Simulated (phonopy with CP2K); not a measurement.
# How the atoms of MoS₂ vibrate

A single layer of MoS₂ with a hexagonal cell, 3.1 Å from its lowest to its highest nuclei, with a = 3.121 Å in the plane. The arrows show how the atoms move in three of the vibrations at the zone centre; half a period later all arrows turn round. Modes computed with LDA in CP2K and phonopy from the forces in 1 × 1 × 1 supercells with displaced atoms (9 × 9 × 1 k-points for the unit cell).

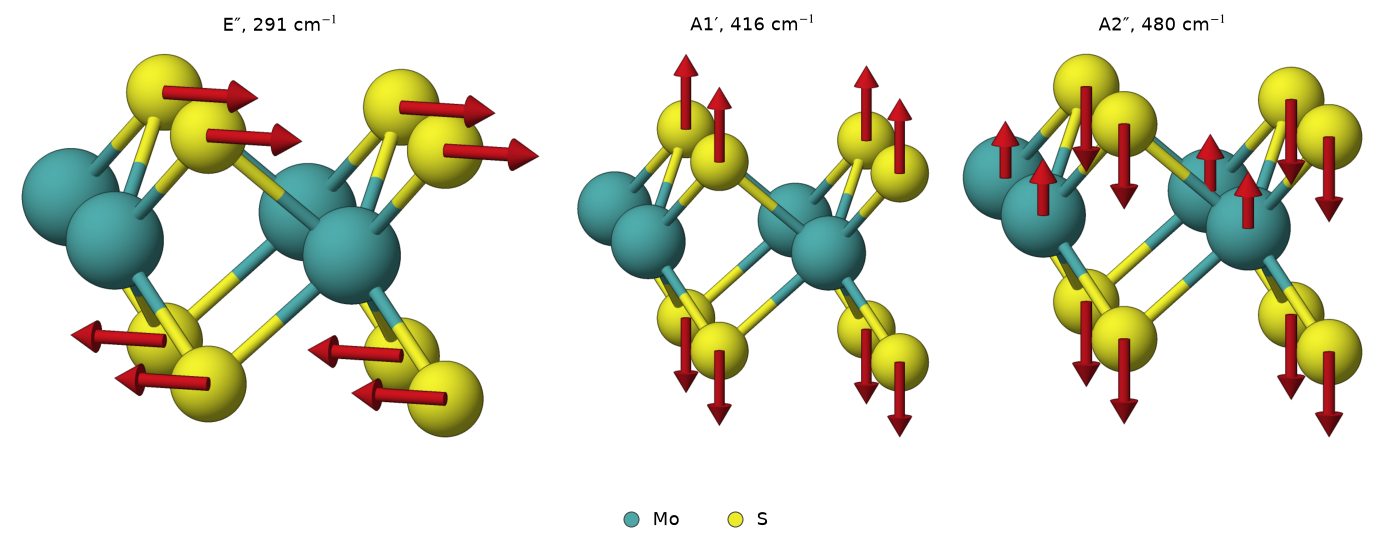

- The E″ mode at 291 cm⁻¹ is twofold, so the motion can also point elsewhere; in it only S atoms move.
- The A1′ mode at 416 cm⁻¹: only S atoms move.
- The A2″ mode at 480 cm⁻¹: S has 60 % of the kinetic energy.

The run (CP2K, forces on displaced supercells, LDA, MoS2, 3 atoms, k-mesh 9×9×1, basis DZVP-MOLOPT-SR-GTH, supercell 1×1×1) took 2.7 min on 2 threads of Arm Neoverse V1, shared host.
